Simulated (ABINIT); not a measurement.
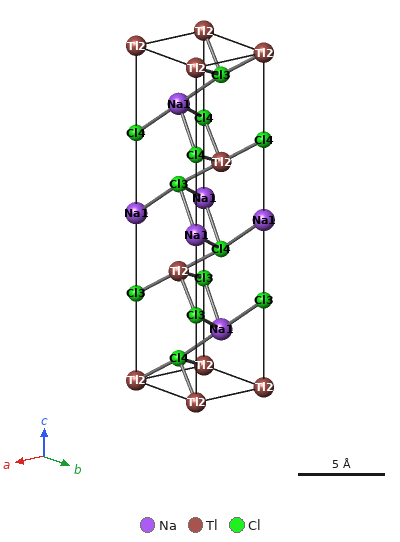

Fig. 1: The input geometry (ball-and-stick view of the cell 3 times as large as that of the calculation, set on its symmetry axes, seen at an oblique angle; atoms are numbered from 1 in the order of the input). An atom can appear more than once, as a periodic image.

**Single-point calculation of NaTlCl$_{2}$**

NaTlCl$_{2}$ (R-3m, 4 atoms in the cell), computed with Kohn-Sham DFT of a periodic cell, LDA, JTH PAW LDA v2.0, no spin polarisation (ABINIT 10.8.3).

The structure was made by swapping elements on the sites of another compound; it need not be a known phase.

Log:
```
.Version 10.8.3 of ABINIT
 Symmetries : space group R-3 m (#166); Bravais hR (rhombohedral)
================================================================================
 Values of the parameters that define the memory need of the present run
     intxc =       0    ionmov =       0      iscf =      17    lmnmax =      18
     lnmax =       6     mgfft =      90  mpssoang =       3    mqgrid =    3001
     natom =       4  nloc_mem =       2    nspden =       1   nspinor =       1
    nsppol =       1      nsym =      12    n1xccc =       1    ntypat =       3
    occopt =       3   xclevel =       1
       mpw =       10145          nfft =      729000          nkpt =          19
 PAW method is used; the additional fine FFT grid is defined by:
   mgfftf=       108    nfftf =   1259712
================================================================================
================================================================================

--------------------------------------------------------------------------------
------------- Echo of variables that govern the present computation ------------
--------------------------------------------------------------------------------
 -outvars: echo values of preprocessed input variables --------
            acell      1.8897261259E+00  1.8897261259E+00  1.8897261259E+00 Bohr
              amu      2.29897680E+01  2.04383300E+02  3.54527000E+01
             ecut      4.00000000E+01 Hartree
           enunit           2
              ixc           7
         kptrlatt        5    0    0      0    5    0      0    0    5
          kptrlen      4.10707356E+01
            natom           4
            nband          22
            ngfft          90      90      90
          ngfftdg         108     108     108
             nkpt          19
            nstep         100
             nsym          12
           ntypat           3
           occopt           3
        pawecutdg      6.20000000E+01 Hartree
           prtden           0
        prtebands           0
           prteig           0
            prtwf           0
            rprim      2.1733697300E+00  1.2547956000E+00  7.5797569300E+00
                      -2.1733697300E+00  1.2547956000E+00  7.5797569300E+00
                       0.0000000000E+00 -2.5095912000E+00  7.5797569300E+00
          spgroup         166
           tolvrs      1.00000000E-09
           tsmear      1.83747000E-03 Hartree
            typat      1  2  3  3
           useylm           1
           xangst      0.0000000000E+00  0.0000000000E+00  1.1369635395E+01
                       0.0000000000E+00  0.0000000000E+00  0.0000000000E+00
                       2.1116428346E-17  1.6273662724E-16  5.9163034741E+00
                       1.0896576076E-16  6.8372061205E-18  1.6822967316E+01
            xcart      0.0000000000E+00  0.0000000000E+00  2.1485497048E+01
                       0.0000000000E+00  0.0000000000E+00  0.0000000000E+00
                       3.9904266331E-17  3.0752765613E-16  1.1180193244E+01
                       2.0591544493E-16  1.2920447034E-17  3.1790800852E+01
             xred      5.0000000000E-01  5.0000000000E-01  5.0000000000E-01
                       0.0000000000E+00  0.0000000000E+00  0.0000000000E+00
                       2.6018000000E-01  2.6018000000E-01  2.6018000000E-01
                       7.3982000000E-01  7.3982000000E-01  7.3982000000E-01
            znucl       11.00000   81.00000   17.00000

================================================================================

 chkinp: Checking input parameters for consistency.

================================================================================
== DATASET  1 ==================================================================

--- !DatasetInfo
iteration_state: {dtset: 1, }
dimensions: {natom: 4, nkpt: 19, mband: 22, nsppol: 1, nspinor: 1, nspden: 1, mpw: 10145, }
cutoff_energies: {ecut:  40.0, pawecutdg:  62.0, }
electrons: {nelect:   3.60000000E+01, charge:   0.00000000E+00, occopt:   3.00000000E+00, tsmear:   1.83747000E-03, }
meta: {optdriver: 0, ionmov: 0, optcell: 0, iscf: 17, paral_kgb: 0, }
...

 Exchange-correlation functional for the present dataset will be:
  LDA: Perdew-Wang 92 LSD fit to Ceperley-Alder data - ixc=7
  J.P.Perdew and Y.Wang, PRB 45, 13244 (1992)

 Real(R)+Recip(G) space primitive vectors, cartesian coordinates (Bohr,Bohr^-1):
 R(1)=  4.1070736  2.3712200 14.3236647  G(1)=  0.1217412  0.0702873  0.0232715
 R(2)= -4.1070736  2.3712200 14.3236647  G(2)= -0.1217412  0.0702873  0.0232715
 R(3)=  0.0000000 -4.7424401 14.3236647  G(3)=  0.0000000 -0.1405746  0.0232715
 Unit cell volume ucvol=  8.3696969E+02 bohr^3
 Angles (23,13,12)=  3.15906524E+01  3.15906524E+01  3.15906524E+01 degrees

 Coarse grid specifications (used for wave-functions):

 getcut: wavevector=  0.0000  0.0000  0.0000  ngfft=  90  90  90
         ecut(hartree)=     40.000   => boxcut(ratio)=   2.09539

 Fine grid specifications (used for densities):

 getcut: wavevector=  0.0000  0.0000  0.0000  ngfft= 108 108 108
         ecut(hartree)=     62.000   => boxcut(ratio)=   2.01939

--- Pseudopotential description ------------------------------------------------
- pspini: atom type   1  psp file is ./Na.LDA_PW-JTH.xml
 Pseudopotential format is: paw10
 basis_size (lnmax)=  4 (lmn_size=  8), orbitals=   0   0   1   1
 Spheres core radius: rc_sph= 1.60198715
 Shapefunction is SIN type: shapef(r)=[sin(pi*r/rshp)/(pi*r/rshp)]**2
 Radius for shape functions =  1.40530451
 Compensation charge density is not taken into account in XC energy/potential

- pspini: atom type   2  psp file is ./Tl.LDA_PW-JTH.xml
 Pseudopotential format is: paw10
 basis_size (lnmax)=  6 (lmn_size= 18), orbitals=   0   0   1   1   2   2
 Spheres core radius: rc_sph= 2.41559714
 Shapefunction is BESSEL type: shapef(r,l)=aa(1,l)*jl(q(1,l)*r)+aa(2,l)*jl(q(2,l)*r)
 Radius for shape functions =  2.01775809
 Compensation charge density is not taken into account in XC energy/potential

- pspini: atom type   3  psp file is ./Cl.LDA_PW-JTH.xml
 Pseudopotential format is: paw10
 basis_size (lnmax)=  4 (lmn_size=  8), orbitals=   0   0   1   1
 Spheres core radius: rc_sph= 1.80364889
 Shapefunction is SIN type: shapef(r)=[sin(pi*r/rshp)/(pi*r/rshp)]**2
 Radius for shape functions =  1.25423680
 Compensation charge density is not taken into account in XC energy/potential

   1.70247316E+03                                ecore*ucvol(ha*bohr**3)
--------------------------------------------------------------------------------

================================================================================

--- !BeginCycle
iteration_state: {dtset: 1, }
solver: {iscf: 17, nstep: 100, nline: 4, wfoptalg: 10, }
tolerances: {tolvrs: 1.00E-09, }
...

     iter   Etot(hartree)      deltaE(h)  residm     nres2
 ETOT  1  -121.12988504520    -1.211E+02 1.056E+01 7.653E+02
 ETOT  2  -130.79318170385    -9.663E+00 4.529E-01 8.553E+02
 ETOT  3  -130.26205738533     5.311E-01 1.049E-01 3.979E+02
 ETOT  4  -130.19748281445     6.457E-02 1.621E-01 2.213E+02
 ETOT  5  -130.08239913755     1.151E-01 2.665E-02 1.198E+02
 ETOT  6  -130.05094836885     3.145E-02 1.612E-02 8.248E+01
 ETOT  7  -130.05305354673    -2.105E-03 9.266E-02 8.237E+01
 ETOT  8  -129.98558593934     6.747E-02 1.250E-02 3.053E+01
 ETOT  9  -129.97015432523     1.543E-02 3.534E-02 1.097E+01
 ETOT 10  -129.95968170296     1.047E-02 4.770E-03 4.867E-01
 ETOT 11  -129.96015933199    -4.776E-04 1.511E-03 1.899E-01
 ETOT 12  -129.96002778967     1.315E-04 1.734E-03 3.893E-02
 ETOT 13  -129.96000989930     1.789E-05 1.800E-03 4.938E-03
 ETOT 14  -129.96000483139     5.068E-06 1.262E-03 9.228E-04
 ETOT 15  -129.96000266111     2.170E-06 1.902E-03 2.701E-04
 ETOT 16  -129.96000195492     7.062E-07 7.280E-04 4.403E-05
 ETOT 17  -129.96000193766     1.727E-08 1.598E-03 6.925E-06
 ETOT 18  -129.96000193537     2.284E-09 8.942E-04 1.931E-06
 ETOT 19  -129.96000193528     9.373E-11 1.184E-03 3.386E-07
 ETOT 20  -129.96000193535    -6.719E-11 1.013E-03 1.072E-07
 ETOT 21  -129.96000193542    -7.253E-11 7.892E-04 2.537E-08
 ETOT 22  -129.96000193542    -5.116E-13 1.071E-03 2.478E-09
 ETOT 23  -129.96000193542    -4.292E-12 5.853E-04 2.293E-09
 ETOT 24  -129.96000193543    -5.258E-12 1.055E-03 4.240E-10

 At SCF step   24       nres2   =  4.24E-10 < tolvrs=  1.00E-09 =>converged.

 Cartesian components of stress tensor (hartree/bohr^3)
  sigma(1 1)=  2.76631019E-05  sigma(3 2)=  0.00000000E+00
  sigma(2 2)=  2.76630966E-05  sigma(3 1)=  0.00000000E+00
  sigma(3 3)=  9.23677799E-05  sigma(2 1)=  0.00000000E+00

--- !ResultsGS
iteration_state: {dtset: 1, }
comment   : Summary of ground state results
lattice_vectors:
- [  4.1070736,   2.3712200,  14.3236647, ]
- [ -4.1070736,   2.3712200,  14.3236647, ]
- [  0.0000000,  -4.7424401,  14.3236647, ]
lattice_lengths: [  15.08834,   15.08834,   15.08834, ]
lattice_angles: [ 31.591,  31.591,  31.591, ] # degrees, (23, 13, 12)
lattice_volume:   8.3696969E+02
convergence: {deltae: -5.258E-12, res2:  4.240E-10, residm:  1.055E-03, diffor: null, }
etotal    :  -1.29960002E+02
entropy   :   0.00000000E+00
fermie    :   7.03782403E-02
cartesian_stress_tensor: # hartree/bohr^3
- [  2.76631019E-05,   0.00000000E+00,   0.00000000E+00, ]
- [  0.00000000E+00,   2.76630966E-05,   0.00000000E+00, ]
- [  0.00000000E+00,   0.00000000E+00,   9.23677799E-05, ]
pressure_GPa:  -1.4484E+00
xred      :
- [  5.0000E-01,   5.0000E-01,   5.0000E-01, Na]
- [  0.0000E+00,   0.0000E+00,   0.0000E+00, Tl]
- [  2.6018E-01,   2.6018E-01,   2.6018E-01, Cl]
- [  7.3982E-01,   7.3982E-01,   7.3982E-01, Cl]
cartesian_forces: # hartree/bohr
- [ -0.00000000E+00,  -0.00000000E+00,  -0.00000000E+00, ]
- [ -0.00000000E+00,  -0.00000000E+00,  -0.00000000E+00, ]
- [  9.78903231E-18,  -4.81686120E-18,  -2.01759889E-02, ]
- [ -9.78903231E-18,   4.81686120E-18,   2.01759889E-02, ]
force_length_stats: {min:   0.00000000E+00, max:   2.01759889E-02, mean:   1.00879944E-02, }
...

 Integrated electronic density in atomic spheres:
 ------------------------------------------------
 Atom  Sphere_radius  Integrated_density
    1        1.60199          7.60193272
    2        2.41560         10.70772840
    3        1.80365          4.31736586
    4        1.80365          4.31736586

================================================================================

 ----iterations are completed or convergence reached----

 Mean square residual over all n,k,spin=   34.382E-07; max=  10.553E-04
 reduced coordinates (array xred) for    4 atoms
       0.500000000000      0.500000000000      0.500000000000
       0.000000000000      0.000000000000      0.000000000000
       0.260180000000      0.260180000000      0.260180000000
       0.739820000000      0.739820000000      0.739820000000
 rms dE/dt=  2.0435E-01; max dE/dt=  2.8899E-01; dE/dt below (all hartree)
    1       0.000000000000      0.000000000000      0.000000000000
    2       0.000000000000      0.000000000000      0.000000000000
    3       0.288994099664      0.288994099664      0.288994099664
    4      -0.288994099664     -0.288994099664     -0.288994099664

 cartesian coordinates (angstrom) at end:
    1      0.00000000000000     0.00000000000000    11.36963539500000
    2      0.00000000000000     0.00000000000000     0.00000000000000
    3      0.00000000000000     0.00000000000000     5.91630347414220
    4      0.00000000000000     0.00000000000000    16.82296731585780

 cartesian forces (hartree/bohr) at end:
    1     -0.00000000000000    -0.00000000000000    -0.00000000000000
    2     -0.00000000000000    -0.00000000000000    -0.00000000000000
    3      0.00000000000000    -0.00000000000000    -0.02017598887882
    4     -0.00000000000000     0.00000000000000     0.02017598887882
 frms,max,avg= 8.2368130E-03 2.0175989E-02   0.000E+00  0.000E+00  0.000E+00 h/b

 cartesian forces (eV/Angstrom) at end:
    1     -0.00000000000000    -0.00000000000000    -0.00000000000000
    2     -0.00000000000000    -0.00000000000000    -0.00000000000000
    3      0.00000000000000    -0.00000000000000    -1.03749106223161
    4     -0.00000000000000     0.00000000000000     1.03749106223161
 frms,max,avg= 4.2355395E-01 1.0374911E+00   0.000E+00  0.000E+00  0.000E+00 e/A
 length scales=  1.889726125908  1.889726125908  1.889726125908 bohr
              =  1.000000000000  1.000000000000  1.000000000000 angstroms
 Fermi (or HOMO) energy (hartree) =   0.07038   Average Vxc (hartree)=  -0.29257
 Eigenvalues (hartree) for nkpt=  19  k points:
 kpt#   1, nband= 22, wtk=  0.00800, kpt=  0.0000  0.0000  0.0000 (reduced coord)
  -1.85625   -0.84516   -0.84516   -0.84420   -0.48484   -0.47662   -0.31532   -0.31532
  -0.31424   -0.31216   -0.31216   -0.14844   -0.04333   -0.03943   -0.03943   -0.03346
  -0.03346   -0.01702    0.14253    0.15802    0.24242    0.24242
      occupation numbers for kpt#   1
   2.00000    2.00000    2.00000    2.00000    2.00000    2.00000    2.00000    2.00000
   2.00000    2.00000    2.00000    2.00000    2.00000    2.00000    2.00000    2.00000
   2.00000    2.00000    0.00000    0.00000    0.00000    0.00000
 prteigrs : prtvol=0 or 1, do not print more k-points.

 Fermi (or HOMO) energy (eV) =   1.91509   Average Vxc (eV)=  -7.96113
 Eigenvalues (   eV  ) for nkpt=  19  k points:
 kpt#   1, nband= 22, wtk=  0.00800, kpt=  0.0000  0.0000  0.0000 (reduced coord)
 -50.51124  -22.99808  -22.99808  -22.97191  -13.19323  -12.96942   -8.58032   -8.58032
  -8.55090   -8.49422   -8.49422   -4.03913   -1.17903   -1.07285   -1.07285   -0.91047
  -0.91047   -0.46303    3.87833    4.29996    6.59657    6.59657
 prteigrs : prtvol=0 or 1, do not print more k-points.

--- !EnergyTerms
iteration_state     : {dtset: 1, }
comment             : Components of total free energy in Hartree
kinetic             :  2.69697733535934E+01
hartree             :  4.38121911786432E+01
xc                  : -1.42356059358949E+01
Ewald energy        : -7.88449401143287E+01
psp_core            :  2.03409175878789E+00
local_psp           : -1.21377533569229E+02
PAW spherical_terms :  1.16820203209050E+01
internal            : -1.29960003007524E+02
'-kT*entropy'       : -2.90081095863294E-13
total_energy        : -1.29960003007524E+02
total_energy_eV     : -3.53639183836658E+03
...

--- !EnergyTermsDC
iteration_state     : {dtset: 1, }
comment             : '"Double-counting" decomposition of free energy'
band_energy         : -1.46307417419587E+01
Ewald energy        : -7.88449401143287E+01
psp_core            :  2.03409175878789E+00
xc_dc               : -4.25094777666258E+01
PAW spherical_terms :  3.99106592869555E+00
internal            : -1.29960001935430E+02
'-kT*entropy'       : -2.90081095863294E-13
total_energy_dc     : -1.29960001935430E+02
total_energy_dc_eV  : -3.53639180919342E+03
...

--- !EnergyTermsWithPAWCore
iteration_state     : {dtset: 1, }
comment             : 'Components of total free energy, including PAW core contributions'
Total energy        : -2.13173565984639E+04
Total energy DC     : -2.13173565973918E+04
Total energy (eV)   : -5.80074824144113E+05
Total energy DC (eV): -5.80074824114940E+05
...

 Cartesian components of stress tensor (hartree/bohr^3)
  sigma(1 1)=  2.76631019E-05  sigma(3 2)=  0.00000000E+00
  sigma(2 2)=  2.76630966E-05  sigma(3 1)=  0.00000000E+00
  sigma(3 3)=  9.23677799E-05  sigma(2 1)=  0.00000000E+00

-Cartesian components of stress tensor (GPa)         [Pressure= -1.4484E+00 GPa]
- sigma(1 1)=  8.13876556E-01  sigma(3 2)=  0.00000000E+00
- sigma(2 2)=  8.13876402E-01  sigma(3 1)=  0.00000000E+00
- sigma(3 3)=  2.71755391E+00  sigma(2 1)=  0.00000000E+00

== END DATASET(S) ==============================================================
================================================================================

 -outvars: echo values of variables after computation  --------
            acell      1.8897261259E+00  1.8897261259E+00  1.8897261259E+00 Bohr
           etotal     -1.2996000194E+02
            fcart     -0.0000000000E+00 -0.0000000000E+00 -0.0000000000E+00
                      -0.0000000000E+00 -0.0000000000E+00 -0.0000000000E+00
                       9.7890323149E-18 -4.8168612008E-18 -2.0175988879E-02
                      -9.7890323149E-18  4.8168612008E-18  2.0175988879E-02
            rprim      2.1733697300E+00  1.2547956000E+00  7.5797569300E+00
                      -2.1733697300E+00  1.2547956000E+00  7.5797569300E+00
                       0.0000000000E+00 -2.5095912000E+00  7.5797569300E+00
           strten      2.7663101867E-05  2.7663096633E-05  9.2367779907E-05
                       0.0000000000E+00  0.0000000000E+00  0.0000000000E+00
           xangst      0.0000000000E+00  0.0000000000E+00  1.1369635395E+01
                       0.0000000000E+00  0.0000000000E+00  0.0000000000E+00
                       2.1116428346E-17  1.6273662724E-16  5.9163034741E+00
                       1.0896576076E-16  6.8372061205E-18  1.6822967316E+01
             xred      5.0000000000E-01  5.0000000000E-01  5.0000000000E-01
                       0.0000000000E+00  0.0000000000E+00  0.0000000000E+00
                       2.6018000000E-01  2.6018000000E-01  2.6018000000E-01
                       7.3982000000E-01  7.3982000000E-01  7.3982000000E-01
 Calculation completed.
```

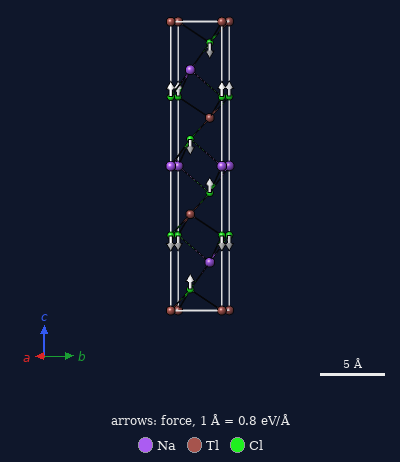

Fig. 2: Forces on the atoms as white arrows (ball-and-stick view of the cell 3 times as large as that of the calculation, set on its symmetry axes, seen at an oblique angle). The largest act on Cl3, Cl4 (1.04 eV/Å). Atoms are counted from 1 in the order of the input and aren't labelled in the picture. The geometry is not a stationary point of this energy.

The run was set up as follows.

Input:
```
pp_dirpath "./"
pseudos "Na.LDA_PW-JTH.xml, Tl.LDA_PW-JTH.xml, Cl.LDA_PW-JTH.xml"

acell 3*1.0 Angstrom
rprim
     2.1733697300     1.2547956000     7.5797569300
    -2.1733697300     1.2547956000     7.5797569300
     0.0000000000    -2.5095912000     7.5797569300
ntypat 3
znucl 11 81 17
natom 4
typat 1 2 3 3
xred
     0.5000000000     0.5000000000     0.5000000000
     0.0000000000     0.0000000000     0.0000000000
     0.2601800000     0.2601800000     0.2601800000
     0.7398200000     0.7398200000     0.7398200000

ecut 40.0
pawecutdg 62.0

kptopt 1
ngkpt 5 5 5
nshiftk 1
shiftk 0.0 0.0 0.0

ixc 7

nband 22
occopt 3
tsmear 0.00183747

nstep 100
tolvrs 1.0e-9

iomode 3
prtwf 0
prtden 0
prteig 0
prtebands 0
enunit 2
```

Run as:
```bash
abinit run.abi > log 2>&1
```

Summary:

| quantity | value |
| --- | --- |
| outcome | converged |
| space group (tolerance 0.01 Å) | R-3m (166) |
| electrons treated | 36 |
| free energy | −3536.3918 eV |
| Fermi energy | 1.915 eV |
| gap on the k-point mesh | 2.44 eV |
| pressure | −1.45 GPa |
| largest force (length of the vector) | 1.037 eV/Å |
| hardware | 1 thread of AMD EPYC (Zen 5), 32 GiB of memory available, shared host |
| wall time | 7.1 min |
| peak memory | 0.59 GiB |

Notes:

Spin–orbit coupling is left out, which matters for Tl.
